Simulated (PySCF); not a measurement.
**AlCl2H (SMILES [Cl][AlH][Cl]): density, localisation and related maps**

Input

```
{"job": {"kind": "sp", "xc": "M06-2X", "basis": "def2-TZVP", "grid": 3}, "charge": 0, "multiplicity": 1}
Cl    -1.781371    -0.943613    -0.005825
Al     0.003737     0.149058    -0.013413
Cl     1.812923    -0.902591     0.016654
H     -0.013379     1.715844    -0.040551
```

Command:

```sh
OMP_NUM_THREADS=1 python redox_run.py task.json out
```

Geometry: PBE0-D3(BJ)/def2-SVP.

Computed with PySCF 2.14.0, density-fitted response routines, DFT single point, gas phase, functional M06-2X.

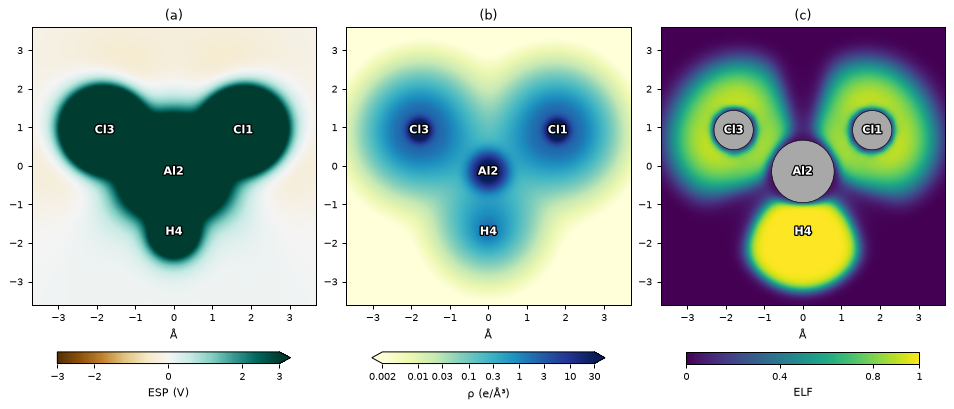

Figure 1. (a) molecular electrostatic potential; (b) electron density; (c) ELF on the molecular plane. Grey discs cover the atomic cores in the ELF map.

Describe what can be read from this map.

The section cuts through Cl, Al and H sites.
Al–Cl (2.09 Å): the density is about 0.74 e/Å³ at the midpoint; the ELF peaks at about 0.85 in the valence shell of Cl, 0.9 Å from its nucleus, and is about 0.80 at the midpoint.
Al–H (1.57 Å): ρ is about 0.58 e/Å³ halfway; the ELF climbs to about 1 towards the hydrogen.
The ELF also peaks beside Cl3 and Cl1, away from the bonds: lone-pair regions.
In this plane, outside the dense part of the molecule, the potential is most negative (−0.4 V) near Cl1 and Cl3.

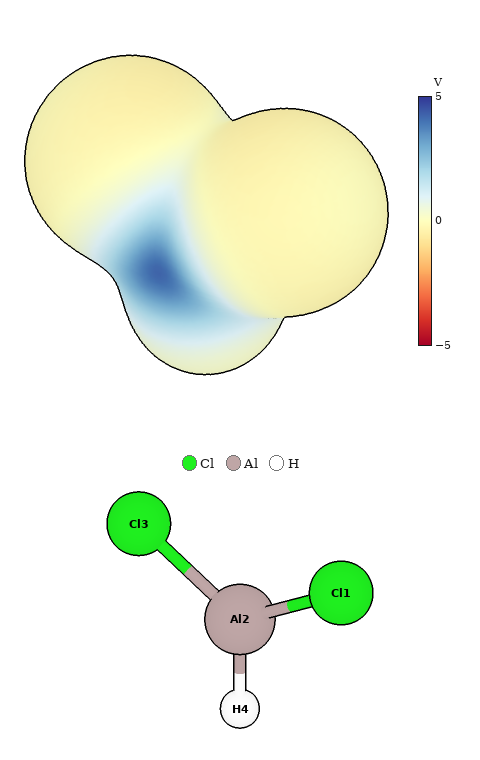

Figure 2. The electrostatic potential painted on the density surface at 0.002 e/bohr³, seen at a tilt; the colour scale runs from red (negative) to blue (positive). The bare structure is drawn below in the same view.

Describe the electrostatic potential map.

The most negative region (about −0.4 V) lies over Cl1 and Cl3, the most positive (about +4.1 V) over Al2.

How polar is the molecule by this calculation?

Its dipole moment is 1.17 D.

A run of the PySCF calculation behind this (4 atoms in its input) took 6.7 s of wall time on one thread of Arm Neoverse V1, with a peak memory of 0.48 GiB. The host was shared with other jobs.
